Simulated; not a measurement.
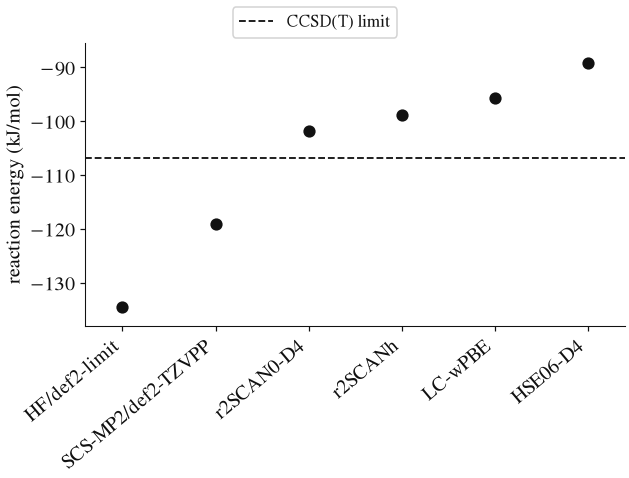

Electronic reaction energy of BSi₂H₆Cl ([SiH3]B[SiH2]Cl) + SiHOBr (O[Si]Br) [singlet] → Si₂H₃OBr ([SiH3]O[Si]Br) [singlet] + BSiH₄Cl (B[SiH2]Cl) (SMILES in brackets) at several levels (functionals in def2-TZVPP unless a basis is named), isolated molecules at PBE0-D4 triple-zeta geometries, minima by their frequencies, no zero-point or thermal terms. The line is frozen-core CCSD(T) at the basis limit (MP2 extrapolated from triple and quadruple zeta, plus CCSD(T) less MP2 in a smaller set). No dispersion term is added to r2SCANh and LC-wPBE. The distance of SCS-MP2/def2-TZVPP to the limit includes basis error.

### Which level comes closest to the line (CCSD(T) limit), and which misses most?

Closest r2SCAN0-D4 (−101.7 kJ/mol), against −106.9 kJ/mol; farthest HF/def2-limit (−134.5 kJ/mol).

### What range do the values span, the line included?

From −134.5 kJ/mol (HF/def2-limit) to −89.1 kJ/mol (HSE06-D4).

Note: no scalar relativity up to krypton; outer-core shells are correlated without core-valence functions, which makes the correlated values less sure; one conformer of each flexible molecule.
